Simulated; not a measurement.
**Molecular dynamics, with input and output: SiN2H8ClF (part 4 of 5)**

The same run, continued: SiN2H8ClF; UKS PBE0/STO-3G. It belongs to a series of runs on one base structure; here: dynamics from the start.

Geometry of the input (Å):
```
Si -0.5298  0.7169  1.3982
F  -1.2408  -0.9548  0.5575
H  -1.5928  1.3138  0.6152
H  -0.3338  -0.1629  2.5308
Cl 0.2489  2.4732  2.2064
H  0.6208  -0.2597  -0.9885
N  1.0931  0.4187  0.0693
H  -0.8961  -1.1657  -0.5806
N  -0.1873  -1.0520  -1.7039
H  1.4992  1.3120  -0.1685
H  1.7931  -0.1426  0.5326
H  0.2148  -1.9148  -2.0294
H  -0.6894  -0.5820  -2.4389
```

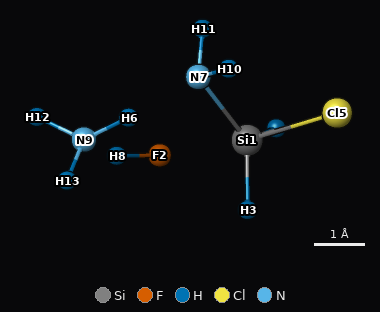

Figure 1. The geometry at step 96 of the log (ball-and-stick view, seen at a tilt; atoms are numbered from 1 in the order of the input).

### Trajectory as extended XYZ, continued
```
13
Properties=species:S:1:pos:R:3:forces:R:3 step=72 time_fs=36.0 energy=-25909.01211 temperature=1217.3
Si   -0.6142    0.5696    1.3059    2.8558  -0.0072  -3.5291
F    -1.1604   -1.0910    0.4679   -0.4885   1.8110   2.9910
H    -1.5232    1.2917    0.4146   -0.2916  -0.1125   0.7813
H    -0.5501   -0.0120    2.6030   -0.5311  -0.5346   0.5086
Cl    0.3343    2.5934    2.2208   -0.8168  -1.8100  -0.9650
H     0.6070   -0.2793   -0.9111   -1.5652   0.7592  -0.1962
N     1.0097    0.4158    0.1616   -3.2892  -2.3702   1.1199
H    -0.9611   -1.0934   -0.6616    0.5267   0.2249   0.4190
N    -0.2449   -0.9097   -1.5663    2.9372  -0.4668   2.1423
H     1.4308    1.3184    0.2054    1.0272   2.8187  -0.4012
H     1.7099   -0.1697    0.6265    0.7170  -0.8166   0.8536
H     0.2628   -1.7258   -1.8920    0.2158  -1.4168  -0.6676
H    -0.5669   -0.4252   -2.3518   -1.2972   1.9208  -3.0566
13
Properties=species:S:1:pos:R:3:forces:R:3 step=75 time_fs=37.5 energy=-25908.81656 temperature=1078.0
Si   -0.6197    0.5816    1.3167    3.1760  -0.5519  -2.8187
F    -1.1720   -1.1095    0.4731   -0.0759   2.4230   3.2163
H    -1.5004    1.3172    0.4305   -0.5675  -0.0886   0.5404
H    -0.5485    0.0215    2.6506   -0.6044  -0.3900  -0.1525
Cl    0.3340    2.5843    2.2129   -0.7324  -1.6450  -0.9189
H     0.6967   -0.2975   -0.9075   -2.4730   1.2063  -0.4774
N     1.0289    0.4300    0.1652   -3.2576  -2.7121   1.0755
H    -0.8867   -1.0360   -0.6172   -0.0597  -0.3631  -0.2616
N    -0.2514   -0.9095   -1.5868    4.3377  -0.4350   1.6330
H     1.4257    1.3552    0.2075    1.0491   2.0419  -0.2676
H     1.7012   -0.1940    0.6375    0.7278  -0.1573   0.7997
H     0.3106   -1.7399   -1.8810   -0.9422  -0.1793  -0.5941
H    -0.5823   -0.3868   -2.3759   -0.5780   0.8510  -1.7741
13
Properties=species:S:1:pos:R:3:forces:R:3 step=78 time_fs=39.0 energy=-25908.55851 temperature=897.2
Si   -0.6227    0.5931    1.3253    3.3921  -1.0296  -1.9190
F    -1.1837   -1.1253    0.4819    0.4102   2.9229   2.9585
H    -1.4897    1.3408    0.4580   -0.8096  -0.0411   0.2667
H    -0.5599    0.0466    2.6950   -0.6409  -0.2266  -0.7853
Cl    0.3332    2.5742    2.2045   -0.6325  -1.4387  -0.8439
H     0.7345   -0.2904   -0.9139   -2.5512   1.2559  -0.5814
N     1.0431    0.4403    0.1704   -1.8700  -1.0144   1.3716
H    -0.8138   -0.9864   -0.5780   -0.7216  -0.8929  -0.6253
N    -0.2514   -0.9097   -1.6049    4.1100   1.0134  -0.3982
H     1.4415    1.4322    0.2038    0.0853  -0.9586  -0.1110
H     1.7072   -0.2209    0.6648    0.1585   0.9162   0.2363
H     0.3389   -1.7585   -1.8828   -1.6136   0.7147  -0.5443
H    -0.6093   -0.3316   -2.4361    0.6831  -1.2214   0.9755
13
Properties=species:S:1:pos:R:3:forces:R:3 step=80 time_fs=40.0 energy=-25908.33610 temperature=743.6
Si   -0.6233    0.6004    1.3302    3.4202  -1.2194  -1.4919
F    -1.1913   -1.1340    0.4897    0.7732   3.1939   2.5487
H    -1.4919    1.3560    0.4799   -0.8896  -0.0481   0.1356
H    -0.5751    0.0604    2.7161   -0.6300  -0.1633  -1.0461
Cl    0.3324    2.5669    2.1987   -0.5645  -1.2898  -0.7744
H     0.7292   -0.2707   -0.9249   -2.2889   1.0440  -0.5701
N     1.0509    0.4461    0.1751   -1.3325  -0.1920   1.4386
H    -0.7729   -0.9633   -0.5588   -1.1483  -1.1812  -0.6757
N    -0.2478   -0.9092   -1.6171    3.6786   1.9258  -0.8056
H     1.4545    1.4765    0.1998   -0.3693  -2.3100   0.0209
H     1.7140   -0.2294    0.6867   -0.1605   1.3952  -0.1476
H     0.3394   -1.7636   -1.8906   -1.5819   0.8124  -0.5708
H    -0.6210   -0.3064   -2.4684    1.0935  -1.9675   1.9384
13
Properties=species:S:1:pos:R:3:forces:R:3 step=83 time_fs=41.5 energy=-25908.40975 temperature=795.1
Si   -0.6219    0.6105    1.3366    3.2493  -1.2353  -1.3122
F    -1.2018   -1.1440    0.5037    1.2833   3.4650   1.7779
H    -1.5111    1.3776    0.5151   -0.8229  -0.1761   0.0793
H    -0.6091    0.0782    2.7288   -0.5625  -0.1655  -1.1134
Cl    0.3310    2.5554    2.1894   -0.4748  -1.0649  -0.6344
H     0.6817   -0.2237   -0.9515   -1.5667   0.4114  -0.4718
N     1.0608    0.4546    0.1839   -1.5198   0.2575   1.1923
H    -0.7332   -0.9503   -0.5420   -1.6331  -1.4444  -0.5911
N    -0.2377   -0.9057   -1.6363    2.8357   2.9792   0.0880
H     1.4670    1.5005    0.1945   -0.5753  -2.7857   0.1873
H     1.7210   -0.2170    0.7162   -0.2794   1.4657  -0.4600
H     0.3132   -1.7579   -1.9128   -0.9021   0.2590  -0.6761
H    -0.6190   -0.3040   -2.4822    0.9684  -1.9659   1.9343
13
Properties=species:S:1:pos:R:3:forces:R:3 step=85 time_fs=42.5 energy=-25908.70576 temperature=1000.3
Si   -0.6196    0.6168    1.3403    3.0198  -1.0674  -1.5020
F    -1.2081   -1.1484    0.5142    1.5431   3.5223   1.2297
H    -1.5338    1.3901    0.5395   -0.6560  -0.3356   0.1235
H    -0.6386    0.0881    2.7241   -0.4939  -0.2321  -0.9413
Cl    0.3299    2.5474    2.1831   -0.4272  -0.9197  -0.5202
H     0.6303   -0.1866   -0.9751   -0.9204  -0.1592  -0.3696
N     1.0661    0.4604    0.1909   -2.2754   0.0335   0.8186
H    -0.7256   -0.9586   -0.5380   -1.7759  -1.4545  -0.4561
N    -0.2285   -0.9010   -1.6491    2.3405   3.1791   1.5666
H     1.4687    1.4838    0.1930   -0.4006  -2.0851   0.2467
H     1.7225   -0.1913    0.7307   -0.0926   1.0795  -0.4152
H     0.2840   -1.7501   -1.9354   -0.2170  -0.3611  -0.7278
H    -0.6060   -0.3259   -2.4682    0.3557  -1.1996   0.9471
13
Properties=species:S:1:pos:R:3:forces:R:3 step=88 time_fs=44.0 energy=-25908.95739 temperature=1175.6
Si   -0.6143    0.6255    1.3449    2.6115  -0.6418  -2.1016
F    -1.2160   -1.1518    0.5310    1.7471   3.3824   0.4075
H    -1.5789    1.4022    0.5786   -0.2938  -0.6086   0.2272
H    -0.6915    0.0984    2.7011   -0.3804  -0.4059  -0.4290
Cl    0.3280    2.5349    2.1733   -0.3698  -0.7083  -0.3323
H     0.5389   -0.1356   -1.0166    0.1805  -1.0159  -0.1795
N     1.0709    0.4690    0.2022   -4.1228  -1.3854   0.1576
H    -0.7457   -0.9966   -0.5396   -1.6285  -1.1569  -0.1404
N    -0.2117   -0.8899   -1.6658    2.1425   1.8856   4.5002
H     1.4656    1.4268    0.1952    0.3637   0.5429   0.2261
H     1.7243   -0.1355    0.7461    0.4534   0.0518   0.0058
H     0.2380   -1.7461   -1.9822    0.5908  -0.8135  -0.5285
H    -0.5836   -0.3757   -2.4363   -1.2942   0.8736  -1.8131
13
Properties=species:S:1:pos:R:3:forces:R:3 step=91 time_fs=45.5 energy=-25908.90960 temperature=1145.8
Si   -0.6069    0.6336    1.3478    2.2334  -0.2195  -2.7167
F    -1.2219   -1.1513    0.5484    1.6893   2.9690  -0.3279
H    -1.6303    1.4014    0.6226    0.0805  -0.8007   0.2669
H    -0.7526    0.1000    2.6690   -0.2708  -0.5853   0.1611
Cl    0.3259    2.5219    2.1633   -0.3226  -0.4857  -0.1313
H     0.4514   -0.1057   -1.0619    1.2995  -1.4049   0.0953
N     1.0693    0.4755    0.2139   -5.4368  -2.9248  -0.1581
H    -0.8003   -1.0589   -0.5440   -1.0438  -0.5113   0.2443
N    -0.1916   -0.8760   -1.6759    1.1466   0.0915   4.6042
H     1.4705    1.3818    0.2020    1.0541   3.1306   0.1016
H     1.7355   -0.0784    0.7616    0.7851  -0.8460   0.4365
H     0.2037   -1.7575   -2.0396    0.8433  -0.0635   0.1453
H    -0.5877   -0.4089   -2.4405   -2.0578   1.6507  -2.7212
13
Properties=species:S:1:pos:R:3:forces:R:3 step=93 time_fs=46.5 energy=-25908.99876 temperature=1205.2
Si   -0.6010    0.6390    1.3486    1.9877  -0.0698  -2.8689
F    -1.2248   -1.1491    0.5598    1.5242   2.5764  -0.7254
H    -1.6641    1.3915    0.6550    0.2781  -0.8344   0.2207
H    -0.7966    0.0942    2.6487   -0.1838  -0.6346   0.4122
Cl    0.3244    2.5131    2.1566   -0.2968  -0.3186   0.0135
H     0.4071   -0.1020   -1.0913    2.0129  -1.1280   0.4226
N     1.0637    0.4774    0.2215   -4.7538  -2.3584  -0.0392
H    -0.8499   -1.1074   -0.5446   -0.4829   0.0300   0.4848
N    -0.1772   -0.8665   -1.6787   -0.9724  -0.4787   1.8761
H     1.4851    1.3852    0.2080    0.6222   2.7188   0.0520
H     1.7519   -0.0492    0.7765    0.5344  -0.9663   0.4093
H     0.1907   -1.7671   -2.0770    0.8852   0.7175   0.6688
H    -0.6140   -0.4122   -2.4746   -1.1549   0.7461  -0.9266
13
Properties=species:S:1:pos:R:3:forces:R:3 step=96 time_fs=48.0 energy=-25908.88496 temperature=1125.9
Si   -0.5909    0.6469    1.3480    1.5295  -0.1683  -2.4679
F    -1.2277   -1.1433    0.5761    1.1893   1.9193  -1.1698
H    -1.7096    1.3619    0.7072    0.4428  -0.7190   0.0337
H    -0.8657    0.0745    2.6256    0.0372  -0.5158   0.3869
Cl    0.3220    2.4998    2.1465   -0.2646  -0.0460   0.2381
H     0.3786   -0.1144   -1.1264    2.8016  -0.0792   1.0701
N     1.0496    0.4777    0.2330   -1.9880  -0.1017   0.3927
H    -0.9313   -1.1780   -0.5361    0.3868   0.8096   0.7783
N    -0.1573   -0.8530   -1.6811   -4.4067  -1.4815  -2.3215
H     1.5147    1.4325    0.2179   -0.9090  -0.0178   0.0681
H     1.7838   -0.0216    0.8051   -0.4416  -0.5404  -0.0923
H     0.1872   -1.7670   -2.1202    0.9595   1.4282   1.1588
H    -0.6700   -0.4067   -2.5359    0.6632  -0.4874   1.9249
13
Properties=species:S:1:pos:R:3:forces:R:3 step=98 time_fs=49.0 energy=-25908.68495 temperature=988.4
Si   -0.5835    0.6522    1.3465    1.1324  -0.4590  -1.8676
F    -1.2288   -1.1382    0.5863    0.9657   1.5117  -1.3293
H    -1.7348    1.3335    0.7426    0.4551  -0.5418  -0.1524
H    -0.9115    0.0550    2.6149    0.2711  -0.3161   0.1468
Cl    0.3203    2.4908    2.1398   -0.2398   0.1392   0.3791
H     0.3919   -0.1252   -1.1380    2.7750   0.3633   1.2307
N     1.0382    0.4775    0.2410   -0.3031   0.9274   0.6189
H    -0.9821   -1.2165   -0.5216    0.8630   1.1915   0.8586
N    -0.1475   -0.8451   -1.6843   -5.5954  -1.7846  -3.4061
H     1.5258    1.4680    0.2253   -1.6581  -1.4439   0.0779
H     1.8013   -0.0104    0.8238   -1.0883  -0.2075  -0.4612
H     0.1963   -1.7508   -2.1357    1.0274   1.3273   1.1458
H    -0.7019   -0.4071   -2.5577    1.3950  -0.7073   2.7590
13
Properties=species:S:1:pos:R:3:forces:R:3 step=101 time_fs=50.5 energy=-25908.71729 temperature=1010.0
Si   -0.5717    0.6597    1.3431    0.4311  -1.1267  -0.8650
F    -1.2297   -1.1292    0.6003    0.6887   1.0591  -1.2428
H    -1.7646    1.2818    0.7924    0.3574  -0.1806  -0.4662
H    -0.9745    0.0209    2.6005    0.7072   0.0553  -0.2778
Cl    0.3176    2.4775    2.1301   -0.1842   0.4138   0.5619
H     0.4589   -0.1360   -1.1346    1.4367  -0.0922   0.6138
N     1.0209    0.4785    0.2537    0.9788   1.3715   0.6381
H    -1.0418   -1.2523   -0.4848    1.3524   1.4490   0.6145
N    -0.1399   -0.8354   -1.6932   -4.9706  -0.7711  -1.8848
H     1.5121    1.4939    0.2377   -1.9564  -2.1609   0.0327
H     1.8071    0.0031    0.8430   -1.5138  -0.0082  -0.7032
H     0.2285   -1.7048   -2.1397    1.1477   0.3282   0.5836
H    -0.7245   -0.4197   -2.5416    1.5252  -0.3373   2.3953
13
Properties=species:S:1:pos:R:3:forces:R:3 step=103 time_fs=51.5 energy=-25908.87234 temperature=1116.1
Si   -0.5636    0.6642    1.3404   -0.0730  -1.6221  -0.3328
F    -1.2298   -1.1225    0.6089    0.5579   0.8961  -0.9229
H    -1.7801    1.2447    0.8205    0.2618   0.0770  -0.6570
H    -1.0087   -0.0017    2.5882    0.9912   0.2775  -0.4556
Cl    0.3157    2.4688    2.1238   -0.1331   0.5983   0.6644
H     0.5227   -0.1435   -1.1240    0.0032  -0.5993  -0.0181
N     1.0101    0.4803    0.2628    0.9226   1.0140   0.4164
H    -1.0661   -1.2592   -0.4526    1.5406   1.4065   0.1464
N    -0.1392   -0.8298   -1.7010   -3.0988  -0.0780   0.6737
H     1.4800    1.4862    0.2465   -1.6339  -1.7211  -0.0394
H     1.7934    0.0117    0.8478   -1.3216  -0.1139  -0.5737
H     0.2636   -1.6688   -2.1346    1.1461  -0.4830   0.0466
H    -0.7215   -0.4326   -2.5018    0.8370   0.3480   1.0520
13
Properties=species:S:1:pos:R:3:forces:R:3 step=106 time_fs=53.0 energy=-25908.77364 temperature=1046.9
Si   -0.5516    0.6700    1.3362   -0.8656  -2.2809   0.1079
F    -1.2294   -1.1116    0.6209    0.4489   0.8264  -0.1986
H    -1.7988    1.1911    0.8504    0.1780   0.4124  -0.8530
H    -1.0415   -0.0302    2.5617    1.3025   0.4934  -0.4384
Cl    0.3129    2.4560    2.1147   -0.0408   0.8934   0.8019
H     0.6144   -0.1658   -1.1098   -1.9271  -0.7551  -0.6315
N     0.9949    0.4841    0.2768   -0.4703  -0.6711  -0.2041
H    -1.0746   -1.2449   -0.4039    1.6512   1.1068  -0.8598
N    -0.1415   -0.8216   -1.7110    1.1118  -0.9722   4.9838
H     1.4050    1.4482    0.2585   -0.4034   0.3908  -0.1955
H     1.7511    0.0217    0.8459   -0.3736  -0.5438   0.0330
H     0.3357   -1.6241   -2.1270    0.5841  -0.7654  -0.4131
H    -0.7066   -0.4425   -2.4301   -1.1956   1.8654  -2.1327
13
Properties=species:S:1:pos:R:3:forces:R:3 step=109 time_fs=54.5 energy=-25908.50834 temperature=864.6
Si   -0.5402    0.6740    1.3321   -1.7177  -2.7303   0.1514
F    -1.2285   -1.0997    0.6327    0.4880   0.8067   0.0704
H    -1.8134    1.1462    0.8621    0.2463   0.6405  -0.8991
H    -1.0466   -0.0484    2.5262    1.3974   0.5347  -0.0634
Cl    0.3100    2.4437    2.1060    0.0569   1.2420   0.9493
H     0.6662   -0.2033   -1.1083   -2.8511  -0.2082  -0.7495
N     0.9789    0.4868    0.2905   -2.2239  -2.7985  -0.9066
H    -1.0479   -1.2069   -0.3731    1.5533   0.7282  -1.4734
N    -0.1423   -0.8149   -1.7138    3.2958  -2.2681   5.7756
H     1.3218    1.4196    0.2664    1.0123   2.8884  -0.3249
H     1.7012    0.0200    0.8449    0.7735  -0.8978   0.7146
H     0.4192   -1.5940   -2.1275   -0.6334  -0.0087  -0.4125
H    -0.7143   -0.4143   -2.4002   -1.3975   2.0710  -2.8319
13
Properties=species:S:1:pos:R:3:forces:R:3 step=111 time_fs=55.5 energy=-25908.60449 temperature=929.3
Si   -0.5334    0.6755    1.3294   -2.3029  -2.8865   0.0368
F    -1.2276   -1.0912    0.6406    0.6723   0.7643  -0.4475
H    -1.8203    1.1236    0.8593    0.3666   0.7321  -0.8460
H    -1.0334   -0.0541    2.5013    1.3249   0.4649   0.3508
Cl    0.3081    2.4360    2.1006    0.1156   1.5210   1.0720
H     0.6679   -0.2315   -1.1162   -2.7277   0.4032  -0.5515
N     0.9665    0.4864    0.2989   -2.2619  -2.7348  -1.2175
H    -1.0114   -1.1724   -0.3692    1.2950   0.4916  -1.2034
N    -0.1402   -0.8123   -1.7107    2.2623  -1.9914   3.7504
H     1.2763    1.4310    0.2680    1.2687   2.6658  -0.2937
H     1.6754    0.0088    0.8517    1.0800  -0.7406   0.8066
H     0.4691   -1.5753   -2.1329   -1.3366   0.4034  -0.3727
H    -0.7361   -0.3709   -2.4135    0.2437   0.9070  -1.0843
13
Properties=species:S:1:pos:R:3:forces:R:3 step=114 time_fs=57.0 energy=-25908.70124 temperature=995.5
Si   -0.5246    0.6759    1.3254   -3.1194  -2.9141  -0.2062
F    -1.2255   -1.0779    0.6518    1.2255   0.7570  -1.9029
H    -1.8236    1.1030    0.8402    0.5710   0.7932  -0.6707
H    -0.9904   -0.0549    2.4718    1.0562   0.2521   1.0710
Cl    0.3054    2.4252    2.0930    0.1910   1.9879   1.2854
H     0.6244   -0.2641   -1.1361   -1.3175   1.6138   0.3237
N     0.9452    0.4827    0.3099   -0.6057  -0.6958  -1.3729
H    -0.9351   -1.1126   -0.3825    0.5242   0.0420  -0.0724
N    -0.1346   -0.8108   -1.7018   -0.4560  -1.2986   0.3037
H     1.2296    1.4890    0.2656    0.8498  -0.2880  -0.0508
H     1.6551   -0.0195    0.8752    0.5908   0.1255   0.2389
H     0.5190   -1.5399   -2.1475   -1.7642   0.4853  -0.3171
H    -0.7599   -0.2934   -2.4474    2.2542  -0.8604   1.3703
13
Properties=species:S:1:pos:R:3:forces:R:3 step=116 time_fs=58.0 energy=-25908.57603 temperature=910.1
Si   -0.5201    0.6749    1.3227   -3.5940  -2.8539  -0.2960
F    -1.2234   -1.0685    0.6582    1.6664   0.8309  -2.7531
H    -1.8193    1.0987    0.8192    0.6654   0.7906  -0.5176
H    -0.9487   -0.0520    2.4638    0.8393   0.1004   1.4577
Cl    0.3036    2.4186    2.0883    0.2418   2.2870   1.4148
H     0.5776   -0.2682   -1.1467    0.1837   2.4542   1.1982
N     0.9304    0.4794    0.3161    0.6885   0.3390  -1.3920
H    -0.8768   -1.0716   -0.3939   -0.1533  -0.3579   0.6420
N    -0.1310   -0.8109   -1.6953   -2.1469  -1.0903  -1.3813
H     1.2094    1.5288    0.2631    0.5923  -1.9929   0.1128
H     1.6494   -0.0382    0.8946    0.0208   0.7539  -0.3075
H     0.5318   -1.5105   -2.1611   -1.5909   0.2454  -0.2808
H    -0.7515   -0.2497   -2.4569    2.5868  -1.5063   2.1028
13
Properties=species:S:1:pos:R:3:forces:R:3 step=119 time_fs=59.5 energy=-25908.58696 temperature=919.3
Si   -0.5156    0.6716    1.3184   -4.2229  -2.8106  -0.0388
F    -1.2186   -1.0536    0.6651    2.1890   0.9858  -3.3470
H    -1.8008    1.1063    0.7789    0.6804   0.7324  -0.2868
H    -0.8716   -0.0462    2.4784    0.5863   0.0120   1.5594
Cl    0.3010    2.4100    2.0821    0.3343   2.6341   1.5284
H     0.5139   -0.2298   -1.1396    1.5017   2.5003   1.7378
N     0.9092    0.4749    0.3236    2.0205   0.7875  -1.5272
H    -0.7941   -1.0179   -0.3984   -1.1091  -0.9720   1.1604
N    -0.1284   -0.8125   -1.6873   -2.9283  -0.2738  -1.6528
H     1.1894    1.5509    0.2614    0.4612  -2.8969   0.2020
H     1.6400   -0.0516    0.9170   -0.5174   1.2159  -0.8711
H     0.5241   -1.4633   -2.1865   -0.7443  -0.3478  -0.2844
H    -0.6942   -0.2113   -2.4340    1.7485  -1.5668   1.8201
```

Timing: the PBE0/STO-3G dynamics run behind this (13 atoms in its input) needed 11 min (wall time) on one thread of Arm Neoverse V1. Command: `dft run input.yaml --threads 1 --pin off --max-ram 2048MiB --backend cpu --events-out ev --progress --plain --runs-dir out`. The host was shared, and the program was a development build.
